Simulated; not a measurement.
# PdS2: how the settings move a single-point run

How sensitive is a single-point run of PdS2 to its settings? A reference run comes first, then six runs with altered input. The cell is built on a prototype (CdI2 type) and needn't be the phase found in nature.

Program: an electronic-structure code. Level of theory: reference: DFT, r2SCAN, plane waves, PAW. These are calculated values, not measurements.

## 1. The starting structure

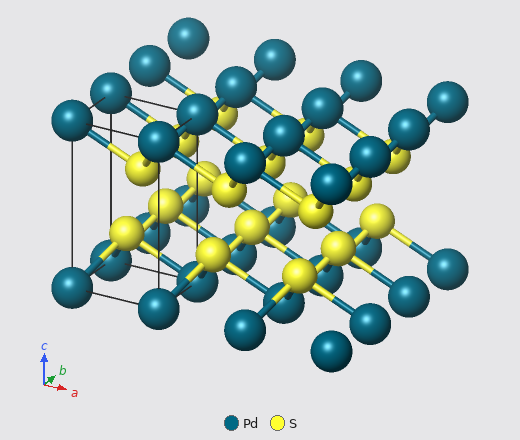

Start, viewed slightly off an axis; palladium blue, sulfur yellow. 3×3×1 cells are drawn. Atoms on the faces are drawn again on the opposite ones.

Structure file:

```cif
data_structure
_symmetry_space_group_name_H-M 'P 1'
_symmetry_Int_Tables_number 1
_cell_length_a 3.5598
_cell_length_b 3.5598
_cell_length_c 4.7666
_cell_angle_alpha 90.000
_cell_angle_beta 90.000
_cell_angle_gamma 120.000
_cell_volume 52.31
loop_
_atom_site_label
_atom_site_type_symbol
_atom_site_fract_x
_atom_site_fract_y
_atom_site_fract_z
_atom_site_occupancy
Pd1 Pd 0.00000 0.00000 0.00000 1
S1 S 0.33333 0.66667 0.25825 1
S2 S 0.66667 0.33333 0.74175 1
```

## 2. Baseline

input.yaml reads:

```yaml
crystal:
  lattice:
    - [3.5597704411, 0.0, 0.0]
    - [-1.7798852205, 3.0828516336, 0.0]
    - [0.0, 0.0, 4.7665702562]
  atoms:
    - { symbol: Pd, position: [0.0, 0.0, 0.0] }
    - { symbol: S, position: [0.3333333333, 0.6666666667, 0.2582536223] }
    - { symbol: S, position: [0.6666666667, 0.3333333333, 0.7417463777] }
kpoints:
  mp_grid: { grid: [6, 6, 4] }
hamiltonian:
  xc: r2scan
scf:
  occupations: { method: fermi_dirac, width: 0.02 }
  n_extra_bands: 4
output:
  forces: true
  stress: true
  eigenvalues: true
```

Command:

```sh
$ dft run input.yaml --threads 4 --pin off --max-ram 3686MiB --backend cpu --events-out ev --progress --plain --runs-dir out
```

The log of the run, cut to the lines that bear on the results:

```text
Warning: RAYON_NUM_THREADS=4 ignored (pool sized by the plan → 4); use --threads N
scf.n_extra_bands = 4 over 15 filled bands (N_el = 30.0): the run solves 19 bands
[...]
Pseudopotentials: kind: paw
Pseudopotential: Pd, paw, valence charge 18, recommended cutoff 500 eV (meta_gga), Pd.paw
Pseudopotential: S, paw, valence charge 6, recommended cutoff 500 eV (meta_gga), S.paw
Functional definition: r2SCAN
[...]
Crystal: 3 atoms, lattice volume = 52.310 Å³
Basis set: ecut = 500 eV, 1349 PW (Γ), exchange–correlation on 108×108×144 points (64 copies of the dense FFT grid, shifted against one another)
Bands: 19, of which v1, the nominal top of the filled ones, is band 15 counted from 1 (14 counted from 0)
Symmetry: 12 space group operations
Space group: P-3m1 (ITA 164), of the structure as read, at distance tolerance 3.7e-5 Å
k-points: 24 of 144
[...]
SCF iter   1: F=—  HF=-8798.018585 eV  |F-HF|=—  |Δ(HF+E_count)|=         —  Δρ=8.67e-3  dr2=1.39e-2  dr2_τ=5.03e-2  ethr=1.77e-3  ⟨swp⟩=6.0  Hψ=2381  notcnv=0
[...]
SCF iter   8: F=-8798.054822 eV  HF=-8798.054822 eV  |F-HF|=2.72e-9  |Δ(HF+E_count)|=   4.49e-8  Δρ=3.84e-6  dr2=7.76e-9  dr2_τ=2.22e-10  ethr=3.33e-10  ⟨swp⟩=5.0  Hψ=1713  notcnv=0
[...]
SCF converged after 8 iterations
Free energy (F): -8798.054822 eV
[...]
E sigma→0 (E₀):  -8798.053908 eV
Entropy (-TS):   -0.001827 eV (-0.609 meV/atom)
Fermi energy:    10.668278 eV
[...]
--- Forces (eV/Å), atoms counted from 1 ---
  atom   1  Pd     0.00000000    -0.00000000     0.00000000
  atom   2  S      0.00000000     0.00000000     0.00351843
  atom   3  S     -0.00000000    -0.00000000    -0.00351843
[...]
--- Stress (GPa, compression-positive) ---
        1.269379      -0.000000       0.000000
       -0.000000       1.269379       0.000000
        0.000000       0.000000       1.493112
  P = ⅓ Tr σ = 1.3440 GPa (13.440 kbar)
--- Band table (eV; the first three rows and the last of 24) ---
  k-point 0: bands = ["-77.7183", "-42.5968", "-42.5968", "-42.5067", "-5.0205", "-1.9648", "3.6080", "4.2706", "4.2706", "6.6041", "6.6041", "8.2480", "9.6580", "9.6580", "11.1622", "11.7615", "11.7615", "15.5274", "17.5693"]
[...]
```

Run time: 2.1 s. Hardware: 4 threads of Arm Neoverse N1, shared host; peak memory 0.43 GiB.

## 3. A run with other settings

input.yaml: that of step 2 with these lines changed.

```diff
@@ -16,2 +16,3 @@
   n_extra_bands: 4
+  max_iter: 53
 output:
@@ -20 +21,4 @@
   eigenvalues: true
+magnetization:
+  spin_polarized: true
+  initial_magnetization: 0.5
```

Command:

```sh
$ dft run input.yaml --threads 4 --pin off --max-ram 3686MiB --backend cpu --events-out ev --progress --plain --runs-dir out
```

The log of the run, cut to the lines that bear on the results:

```text
Warning: the band count 19 (scf.n_extra_bands) hosts the net moment |M| = 0.5000 μB (N_el = 30) but caps the reachable moment at 2·n_bands − N_el = 8.0000 μB, below the 20 bands that the automatic rule leaves for it — a moment growing past the seed, or the majority channel's smearing [...]
Warning: RAYON_NUM_THREADS=4 ignored (pool sized by the plan → 4); use --threads N
scf.n_extra_bands = 4 over 15 filled bands (N_el = 30.0): the run solves 19 bands
[...]
Pseudopotentials: kind: paw
Pseudopotential: Pd, paw, valence charge 18, recommended cutoff 500 eV (meta_gga), Pd.paw
Pseudopotential: S, paw, valence charge 6, recommended cutoff 500 eV (meta_gga), S.paw
Functional definition: r2SCAN
[...]
Crystal: 3 atoms, lattice volume = 52.310 Å³
Basis set: ecut = 500 eV, 1349 PW (Γ), exchange–correlation on 108×108×144 points (64 copies of the dense FFT grid, shifted against one another)
Bands: 19, of which v1, the nominal top of the filled ones, is band 15 counted from 1 (14 counted from 0)
Symmetry: 12 space group operations
Space group: P-3m1 (ITA 164), of the structure as read, at distance tolerance 3.7e-5 Å
[...]
WARN: the starting moments were not kept: the SCF closed with an absolute magnetisation of 1.5e-5 μB, where they sum to 0.5 μB in size (3 sites). That is at most 0.1 of that sum. Measured as dr2_m measures the in/out step, that magnetisation stands 7.4e-11 eV from none, at or under the [...]
SCF converged after 17 iterations
Magnetization: -0.0000 μB (15.0000 up, 15.0000 down)
Absolute magnetization: 0.0000 μB (∫|ρ↑−ρ↓|, with the PAW one-centre terms)
Spin contamination: 0.0000 ħ² per cell (⟨S²⟩ above its minimum at these occupations)
Per-site moments (μB) at R_I (Å): [(-6.744381291360228e-6, 0.988220372889007), (-2.383698014394852e-6, 0.988220372889007), (-2.3836980144123364e-6, 0.988220372889007)]
Free energy (F): -8798.054822 eV
[...]
E sigma→0 (E₀):  -8798.053909 eV
Entropy (-TS):   -0.001827 eV (-0.609 meV/atom)
Fermi energy:    10.668259 eV
[...]
--- Forces (eV/Å), atoms counted from 1 ---
  atom   1  Pd     0.00000000    -0.00000000    -0.00000000
  atom   2  S      0.00000000     0.00000000     0.00352619
  atom   3  S      0.00000000    -0.00000000    -0.00352619
[...]
--- Stress (GPa, compression-positive) ---
        1.269414      -0.000000       0.000000
       -0.000000       1.269414       0.000000
        0.000000       0.000000       1.493150
  P = ⅓ Tr σ = 1.3440 GPa (13.440 kbar)
--- Band table (eV; the first three rows and the last of 48) ---
  k-point 0 ↑: bands = ["-77.7184", "-42.5969", "-42.5969", "-42.5068", "-5.0205", "-1.9648", "3.6080", "4.2706", "4.2706", "6.6041", "6.6041", "8.2479", "9.6580", "9.6580", "11.1622", "11.7614", "11.7614", "15.5274", "17.5693"]
[...]
```

Wall time 7.1 s (4 threads of Arm Neoverse N1, shared host); peak memory 0.46 GiB.

## 4. A look at that input

The program finished normally, with warnings (moment headroom below auto, seeded moment not kept, stability check not made). Its log warns: «the band count 19 (scf.n_extra_bands) hosts the net moment |M| = 0.5000 μB (N_el = 30) but caps the reachable moment at 2·n_bands − N_el = 8.0000 μB ...»

In the input, magnetization.spin_polarized is true; magnetization.initial_magnetization is 0.5. The moment was given up during the SCF, as the warning says. The run ends with a total moment of 0.00 μB.

The way back: delete magnetization.spin_polarized and magnetization.initial_magnetization (the default then holds).

With the changed spin polarisation the energy stays within 0.5 meV/atom: no moment survives, so both runs end on the same non-magnetic state.

## 5. The same system, input altered

input.yaml: that of step 2 with these lines changed.

```diff
@@ -16,2 +16,4 @@
   n_extra_bands: 4
+  convergence: { dr2_threshold: 0.0001 }
+  max_iter: 94
 output:
```

Command:

```sh
$ dft run input.yaml --threads 4 --pin off --max-ram 3686MiB --backend cpu --events-out ev --progress --plain --runs-dir out
```

The log of the run, cut to the lines that bear on the results:

```text
Warning: scf.convergence.dr2_threshold = 1e-4 eV is looser than this run's default, which is 1e-7 eV or tighter. The error in the forces grows as the threshold's square root, so leave the key out unless less accurate forces are enough
Warning: output.stress: scf.convergence.dr2_threshold = 1e-4 eV is looser than the 3e-10 eV advised for a printed stress (1e-10 eV for each atom of the cell: 3). What an SCF threshold leaves in a stress goes as its square root, and in the free energy as the threshold itself, and one [...]
Warning: RAYON_NUM_THREADS=4 ignored (pool sized by the plan → 4); use --threads N
scf.n_extra_bands = 4 over 15 filled bands (N_el = 30.0): the run solves 19 bands
[...]
Pseudopotentials: kind: paw
Pseudopotential: Pd, paw, valence charge 18, recommended cutoff 500 eV (meta_gga), Pd.paw
Pseudopotential: S, paw, valence charge 6, recommended cutoff 500 eV (meta_gga), S.paw
Functional definition: r2SCAN
[...]
Crystal: 3 atoms, lattice volume = 52.310 Å³
Basis set: ecut = 500 eV, 1349 PW (Γ), exchange–correlation on 108×108×144 points (64 copies of the dense FFT grid, shifted against one another)
[...]
Space group: P-3m1 (ITA 164), of the structure as read, at distance tolerance 3.7e-5 Å
k-points: 24 of 144
[...]
SCF iter   1: F=—  HF=-8798.018585 eV  |F-HF|=—  |Δ(HF+E_count)|=         —  Δρ=8.67e-3  dr2=1.39e-2  dr2_τ=5.03e-2  ethr=1.77e-3  ⟨swp⟩=6.0  Hψ=2381  notcnv=0
[...]
SCF iter   6: F=-8798.054821 eV  HF=-8798.054822 eV  |F-HF|=1.20e-6  |Δ(HF+E_count)|=   5.20e-6  Δρ=7.85e-5  dr2=5.39e-6  dr2_τ=1.25e-7  ethr=1.26e-7  ⟨swp⟩=3.4  Hψ=1739  notcnv=0
[...]
SCF converged after 6 iterations
Free energy (F): -8798.054821 eV
[...]
E sigma→0 (E₀):  -8798.053904 eV
Entropy (-TS):   -0.001832 eV (-0.611 meV/atom)
Fermi energy:    10.668026 eV
[...]
--- Forces (eV/Å), atoms counted from 1 ---
  atom   1  Pd     0.00000000     0.00000000     0.00000000
  atom   2  S      0.00000000     0.00000000     0.00257071
  atom   3  S     -0.00000000    -0.00000000    -0.00257071
[...]
--- Stress (GPa, compression-positive) ---
        1.269833      -0.000000       0.000000
        0.000000       1.269833       0.000000
        0.000000       0.000000       1.489500
  P = ⅓ Tr σ = 1.3431 GPa (13.431 kbar)
--- Band table (eV; the first three rows and the last of 24) ---
  k-point 0: bands = ["-77.7187", "-42.5970", "-42.5970", "-42.5070", "-5.0208", "-1.9652", "3.6078", "4.2708", "4.2708", "6.6043", "6.6043", "8.2478", "9.6577", "9.6577", "11.1615", "11.7611", "11.7611", "15.5271", "17.5689"]
[...]
```

Wall time 2.1 s (4 threads of Arm Neoverse N1, shared host); peak memory 0.43 GiB.

## 6. Can this result be trusted?

The program finished normally, with warnings (force scf threshold loose, stress scf threshold loose). Its log warns: «scf.convergence.dr2_threshold = 1e-4 eV is looser than this run's default, which is 1e-7 eV or tighter. The error in the forces grows as the threshold's square root ...»

The suspect setting: scf.convergence.dr2_threshold is 0.0001. With so loose a criterion, "converged" says little: forces and stress carry the leftover error to first order.

To undo it: delete scf.convergence.dr2_threshold (the default then holds).

With the changed convergence setting the energy agrees within 0.5 meV/atom. Cost: 6 SCF cycles against 8.

## 7. The same system, input altered

input.yaml: that of step 2 with these lines changed.

```diff
@@ -16,2 +16,3 @@
   n_extra_bands: 4
+  max_iter: 50
 output:
@@ -20 +21,4 @@
   eigenvalues: true
+magnetization:
+  spin_polarized: true
+  initial_magnetization: 6.0
```

Command:

```sh
$ dft run input.yaml --threads 4 --pin off --max-ram 3686MiB --backend cpu --events-out ev --progress --plain --runs-dir out
```

The log of the run, cut to the lines that bear on the results:

```text
Warning: the band count 19 (scf.n_extra_bands) hosts the net moment |M| = 6.0000 μB (N_el = 30) but caps the reachable moment at 2·n_bands − N_el = 8.0000 μB, below the 22 bands that the automatic rule leaves for it — a moment growing past the seed, or the majority channel's smearing [...]
Warning: RAYON_NUM_THREADS=4 ignored (pool sized by the plan → 4); use --threads N
scf.n_extra_bands = 4 over 15 filled bands (N_el = 30.0): the run solves 19 bands
[...]
Pseudopotentials: kind: paw
Pseudopotential: Pd, paw, valence charge 18, recommended cutoff 500 eV (meta_gga), Pd.paw
Pseudopotential: S, paw, valence charge 6, recommended cutoff 500 eV (meta_gga), S.paw
Functional definition: r2SCAN
[...]
Crystal: 3 atoms, lattice volume = 52.310 Å³
Basis set: ecut = 500 eV, 1349 PW (Γ), exchange–correlation on 108×108×144 points (64 copies of the dense FFT grid, shifted against one another)
Bands: 19, of which v1, the nominal top of the filled ones, is band 15 counted from 1 (14 counted from 0)
Symmetry: 12 space group operations
Space group: P-3m1 (ITA 164), of the structure as read, at distance tolerance 3.7e-5 Å
[...]
WARN: the starting moments were not kept: the SCF closed with an absolute magnetisation of 2.8e-5 μB, where they sum to 6 μB in size (3 sites). That is at most 0.1 of that sum. Measured as dr2_m measures the in/out step, that magnetisation stands 3.3e-10 eV from none, at or under the [...]
SCF converged after 19 iterations
Magnetization: -0.0000 μB (15.0000 up, 15.0000 down)
Absolute magnetization: 0.0000 μB (∫|ρ↑−ρ↓|, with the PAW one-centre terms)
Spin contamination: 0.0000 ħ² per cell (⟨S²⟩ above its minimum at these occupations)
Per-site moments (μB) at R_I (Å): [(-1.655875908672307e-5, 0.988220372889007), (-1.230065705947349e-6, 0.988220372889007), (-1.2300657060367161e-6, 0.988220372889007)]
Free energy (F): -8798.054822 eV
[...]
E sigma→0 (E₀):  -8798.053908 eV
Entropy (-TS):   -0.001827 eV (-0.609 meV/atom)
Fermi energy:    10.668257 eV
[...]
--- Forces (eV/Å), atoms counted from 1 ---
  atom   1  Pd     0.00000000    -0.00000000    -0.00000000
  atom   2  S     -0.00000000     0.00000000     0.00352632
  atom   3  S     -0.00000000    -0.00000000    -0.00352632
[...]
--- Stress (GPa, compression-positive) ---
        1.269412      -0.000000       0.000000
       -0.000000       1.269412       0.000000
        0.000000       0.000000       1.493159
  P = ⅓ Tr σ = 1.3440 GPa (13.440 kbar)
--- Band table (eV; the first three rows and the last of 48) ---
  k-point 0 ↑: bands = ["-77.7184", "-42.5969", "-42.5969", "-42.5068", "-5.0205", "-1.9648", "3.6080", "4.2706", "4.2706", "6.6041", "6.6041", "8.2479", "9.6580", "9.6580", "11.1622", "11.7615", "11.7615", "15.5274", "17.5693"]
[...]
```

Wall time 7.8 s (4 threads of Arm Neoverse N1, shared host); peak memory 0.46 GiB.

## 8. A look at that input

This run ends as converged, with warnings (moment headroom below auto, seeded moment not kept, stability check not made). Its log warns: «the band count 19 (scf.n_extra_bands) hosts the net moment |M| = 6.0000 μB (N_el = 30) but caps the reachable moment at 2·n_bands − N_el = 8.0000 μB ...»

In the input, magnetization.spin_polarized is true; magnetization.initial_magnetization is 6.0. The starting moment is not one that the system holds. In a periodic run it is only a start, and the SCF did not keep it. The run ends with a total moment of 0.00 μB.

The way back: delete magnetization.spin_polarized and magnetization.initial_magnetization (the default then holds).

With the changed spin polarisation the energy stays within 0.5 meV/atom: no moment survives, so both runs end on the same non-magnetic state.

(Part 1 of 2 ends here.)
